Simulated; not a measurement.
# Bands of BP along high-symmetry lines

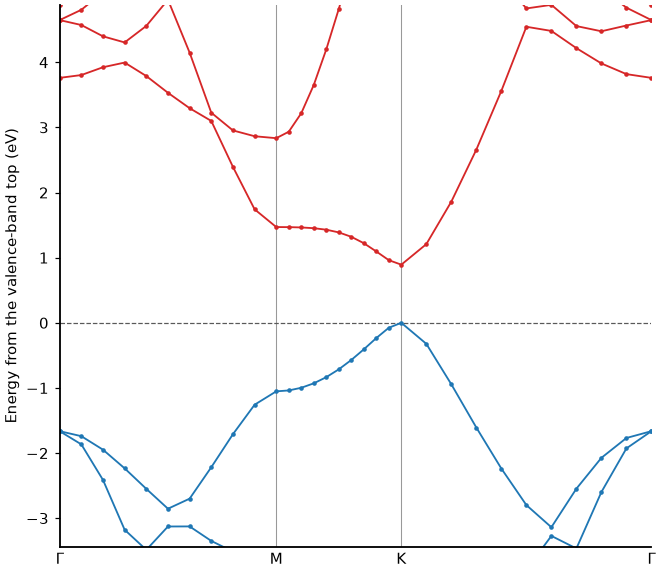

A single layer of BP with a hexagonal cell, flat, with a = 3.213 Å in the plane. The bands below were taken from a PBE calculation by the program (a plane-wave cutoff of 420 eV and 9 × 9 × 1 k-points). Dots are the computed points. Zero is the top of the valence band.

Both band edges lie at K on this path. The smallest gap on the path, 0.89 eV, is a vertical one to within 0.01 eV. Gaps from PBE tend to fall short of measured ones, often by a third or more.

The run (SCF and bands, PBE, BP, 2 atoms, k-mesh 9×9×1, cutoff 420 eV) took 2.5 s on 4 threads of Arm Neoverse V1, shared host.
